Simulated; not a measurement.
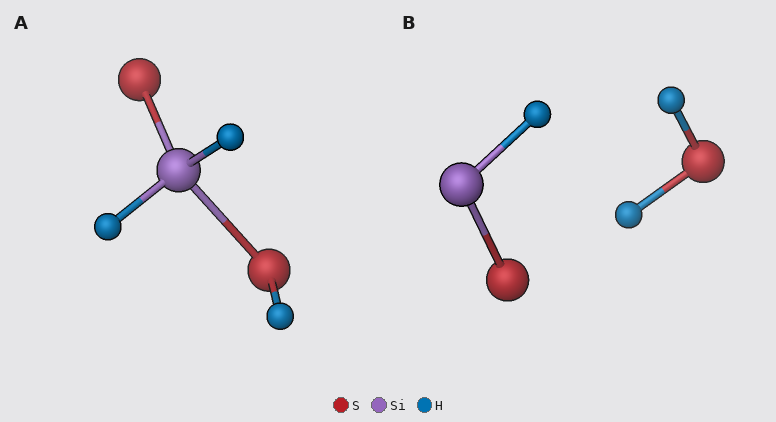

2 stationary structures of one formula. Charge −1, singlet. Geometries: PBE0-D4/def2-TZVPD. Electronic energies: PBE-D4/def2-TZVPPD, without zero-point energy. No frequency run is at hand to confirm each as a minimum.

Rank them by energy, lowest first.

A is lowest (Cs); B lies 182.0 kJ/mol above it (Cs).

Run times: of two timed runs behind this (PBE-D4/def2-TZVPPD), the shorter needed 5.5 s of wall time and the longer 7.5 s, on 2 threads of AMD EPYC 7571. Shared hosts; development build.
